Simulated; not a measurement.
**Single-point calculation of GaAs**

GaAs (slab, 6 atoms in the cell), set up with DFT, LDA, all-electron LAPW, scalar-relativistic.

It belongs to a series of runs on one base structure; here: no images along the normal, LAPW.

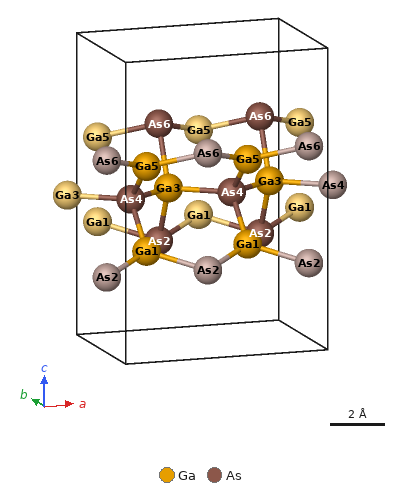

The structure (ball-and-stick view of the 2 × 1 repeat of the cell, with the vacuum cut short, seen slightly off an axis; neighbours outside the cell are drawn fainter; atoms are numbered from 1 in the order of the input).

The input:
```yaml
crystal:
  lattice:
    - [3.9619516307, 0.0, 0.0]
    - [0.0, 5.6030457296, 0.0]
    - [0.0, 0.0, 19.962]
  atoms:
    - { symbol: Ga, position: [0.25, 0.087571774, 0.4194812348] }
    - { symbol: As, position: [0.75, 0.8697087613, 0.3890043635] }
    - { symbol: Ga, position: [0.75, 0.6726474701, 0.4999953052] }
    - { symbol: As, position: [0.25, 0.4127810378, 0.5000029257] }
    - { symbol: Ga, position: [0.25, 0.0875806441, 0.5805270258] }
    - { symbol: As, position: [0.75, 0.8697103127, 0.610989145] }
  periodic: [true, true, false]
kpoints:
  mp_grid: { grid: [7, 5, 1] }
scf:
  occupations: { method: fermi_dirac, width: 0.02 }
hamiltonian:
  xc: lda
  pseudopotentials: { kind: all_electron, lapw: { basis_error: 0.001 } }
output:
  forces: true
  stress: true
  eigenvalues: true
```

Machine: 2 threads of Intel Xeon (Sapphire Rapids), 64 GiB of memory available, shared host.

Launched with:
```bash
dft run input.yaml --threads 2 --pin off --max-ram 4096MiB --backend cpu --events-out ev --progress --plain --runs-dir out
```

What the program printed:
```
Warning: crystal.periodic: the lattice vector that does not repeat stood 0.000° off the slab's normal, 19.962 Å along it as the deck builds it. The run solves the slab on a vector along the normal, 32.663 Å long, with every atom where it was (on the deck's vector they left 15.53 Å outside them, and the widest stretch free of ions among them is 1.61 Å). A fractional position that the run reports is one of the run's cell, which starts as this one, and not of the deck's: it goes into a deck with that cell's vectors. The slab on that cell runs as it stands in a deck that lists each atom with its symbol and moment, types crystal.periodic and leaves out crystal.checkpoint, crystal.saddle_side, crystal.structure_sha256, crystal.space_group, crystal.setting, crystal.reduce_to_primitive, crystal.supercell, crystal.defects and each atom's wyckoff. Where those keys changed the vectors of the plane, lay the indices of each lattice_plane and lattice_line anew on these rows. Along the normal they count this vector already. An outside_sphere can name other atoms there (type this run's as sites). In the order of the run's atom list the slab is: crystal.lattice: [[3.9619516307, 0.0, 0.0], [0.0, 5.6030457296, 0.0], [0.0, 0.0, 32.662520416606]]; position: [0.25, 0.087571774, 0.25636981783011215]; position: [0.75, 0.8697087613, 0.23774359740588266]; position: [0.75, 0.6726474701, 0.30557673305970573]; position: [0.25, 0.4127810378, 0.30558139039842486]; position: [0.25, 0.0875806441, 0.35479443537149336]; position: [0.75, 0.8697103127, 0.37341163991401977];
Warning: the atoms were moved onto the symmetric positions of the space group found under crystal.symmetry.tolerance 1.0e-5 (fractional; no operation is sought that the atoms, as they stand in a round, miss by more than twice it, and no atom is moved by as much as it), and the run uses the moved positions. Before a round's move an operation carried an atom to 1.87e-4 Å from where it should land, the largest such distance. Atom 2 (counting from 0) moved farthest, by 9.37e-5 Å; the longest move in fractions of the cell, of whichever atom, is 0.51 of the tolerance, in 1 round. To run the atoms as typed, lower crystal.symmetry.tolerance until the operations that they miss are no longer found, or set crystal.symmetry.detect: false (a key that needs symmetry detection or time reversal refuses this as the deck is read). The cell that the run holds for the slab and the positions used, fractions of it, in the order of the run's atom list, to be typed as slab_cell_height_set says: crystal.lattice: [[3.9619516307, 0.0, 0.0], [0.0, 5.6030457296, 0.0], [0.0, 0.0, 32.662520416606]]; position: [0.25, 0.08757620905, 0.25636729355924914]; position: [0.75, 0.869709537, 0.2377455810758712]; position: [0.75, 0.6726474701, 0.30557960232993975]; position: [0.25, 0.4127810378, 0.30557960232993975]; position: [0.25, 0.08757620905, 0.35479191110063035]; position: [0.75, 0.869709537, 0.3734136235840083];
crystal.periodic: the lattice vector that does not repeat stood 0.000° off the slab's normal, 19.962 Å along it as the deck builds it. The run solves the slab on a vector along the normal, 32.663 Å long, with every atom where it was (on the deck's vector they left 15.53 Å outside them, and the widest stretch free of ions among them is 1.61 Å). A fractional position that the run reports is one of the run's cell, which starts as this one, and not of the deck's: it goes into a deck with that cell's vectors. The slab on that cell runs as it stands in a deck that lists each atom with its symbol and moment, types crystal.periodic and leaves out crystal.checkpoint, crystal.saddle_side, crystal.structure_sha256, crystal.space_group, crystal.setting, crystal.reduce_to_primitive, crystal.supercell, crystal.defects and each atom's wyckoff. Where those keys changed the vectors of the plane, lay the indices of each lattice_plane and lattice_line anew on these rows. Along the normal they count this vector already. An outside_sphere can name other atoms there (type this run's as sites). In the order of the run's atom list the slab is: crystal.lattice: [[3.9619516307, 0.0, 0.0], [0.0, 5.6030457296, 0.0], [0.0, 0.0, 32.662520416606]]; position: [0.25, 0.087571774, 0.25636981783011215]; position: [0.75, 0.8697087613, 0.23774359740588266]; position: [0.75, 0.6726474701, 0.30557673305970573]; position: [0.25, 0.4127810378, 0.30558139039842486]; position: [0.25, 0.0875806441, 0.35479443537149336]; position: [0.75, 0.8697103127, 0.37341163991401977];
LAPW: plane waves up to 9.320 Å⁻¹, error target 1.0e-3 eV per atom; small_component_spin mean_spin; Ga in spheres of 1.211 Å, 21 of its electrons in bands, Dirac shells []; As in spheres of 1.194 Å, 23 of its electrons in bands, Dirac shells [] (how accurate: hamiltonian.pseudopotentials.lapw.basis_error, Limitations)
Engine: dft, x86_64-unknown-linux-gnu
Pseudopotentials: kind: all_electron
Pseudopotential: Ga, LAPW, valence charge 21, lapw/all_electron/scalar/gaussian/Ga, Koelling and Harmon's equation, gaussian nucleus
Pseudopotential: As, LAPW, valence charge 23, lapw/all_electron/scalar/gaussian/As, Koelling and Harmon's equation, gaussian nucleus
Functional definition: SPW92
  exchange = slater_x
  correlation = pw_c
Error: memory limit exceeded: the `scf loop` phase needs 4.63 GiB against the run's memory maximum of 4.00 GiB; largest carriers: full-potential basis 3.51 GiB, full-potential band sums 0.32 GiB, unmodelled-tail allowance 0.30 GiB, wavefunctions 0.15 GiB, density mixer 0.14 GiB; a smaller basis.ecutwfc or, where none is typed, a larger hamiltonian.pseudopotentials.lapw.basis_error lowers the `full-potential` rows, and so do fewer k-points and bands; a spill directory would not be enough: with 12 of 12 wavefunction blocks spilled the largest phase would still need 4.49 GiB
with nothing else changed it takes a maximum of at least 4.63 GiB, with nothing to spare, and 5.09 GiB leaves up to a tenth: --max-ram 5.09GiB where that set the maximum, else more of the term that did, and with no share typed, where 5.09 GiB is over 0.88 of the host's memory or its container's limit, a share of 0.88 or more that holds the maximum too (--max-ram-frac F), where one does; The budget is ten elevenths of this run's memory maximum, which was set by `override`, `--max-ram`. Only more of that lifts it, as far as the next of its terms, where there is one: `probe`, the memory found free on the host or within its container's limit (plus what this process already holds); `hard-limit-fraction`, `--max-ram-frac`'s share of the host's memory or its container's limit, at most the whole. Or run on fewer --threads (every phase holds memory for each worker), or reduce the deck (k-points, bands, cutoff, basis.xc_grid; a resume cannot: its deck is fixed); --dry-run prints the memory plan (there is none under scf.eigensolver.kind: dense, nor of a phonons: deck that is refused for the q-mesh of its integrals; under relax.cell it leaves out what runs after the relaxation; the manual's page Python interface lists what else it leaves out, under The engine at run.memory_plan())
```

What the run reported:

- outcome: refused by the program

The program refused the input: “memory limit exceeded: the `scf loop` phase needs 4.63 GiB against the run's memory maximum of 4.00 GiB; largest carriers: full-potential basis 3.51 GiB, full-potential band sums 0.32 GiB, unmodelled-tail allowance 0.30 GiB, wavefunctions 0.15 GiB, density mixer 0.14 GiB …”

The run behind this (6 atoms in its input) lasted 0.4 s of wall time on 2 threads of Intel Xeon Platinum 8488C (Sapphire Rapids). The machine was shared, so the time is rough. The program was a development build.
